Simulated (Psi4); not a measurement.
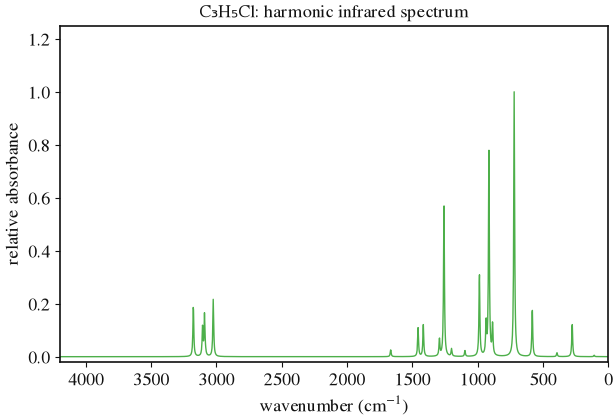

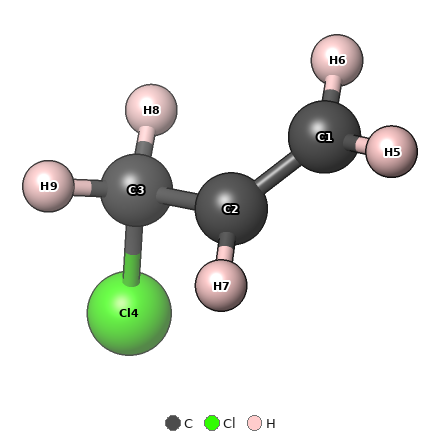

Infrared spectrum of C₃H₅Cl, SMILES C=CCCl. Unscaled harmonic wavenumbers and double-harmonic intensities, PBE/6-31+G(d) (dispersion D4), Psi4, at a geometry relaxed at this level, isolated molecule. Lorentzian lines of 8 cm⁻¹ full width. Close modes add up in the curve.

### Which lines are the most intense?

719.8 cm⁻¹ (61.9 km/mol), 913.2 cm⁻¹ (47.8 km/mol) and 1257.2 cm⁻¹ (35.3 km/mol).

### List the modes.

```csv
cm⁻¹,km/mol
107.5,0.3
275.8,7.7
392.4,0.9
581.4,11.1
719.8,61.9
885.3,7.3
913.2,47.8
935.0,7.6
986.0,19.1
1096.7,1.4
1199.1,1.7
1257.2,35.3
1292.0,4.0
1415.4,7.4
1455.3,6.7
1664.8,1.6
3022.9,13.6
3081.5,0.3
3089.7,9.9
3104.9,6.9
3175.5,11.8
```

Known limits of this run: double-zeta basis; one conformer of a flexible molecule.

Time and hardware: the Psi4 run behind this (9 atoms in its input) took 5.2 min (wall time) on one thread of Intel Xeon 6975P-C (Granite Rapids). Command: `psi4 -i c3h5cl.in -o c3h5cl.out -n 1`. The host was shared with other jobs, which can slow a run.
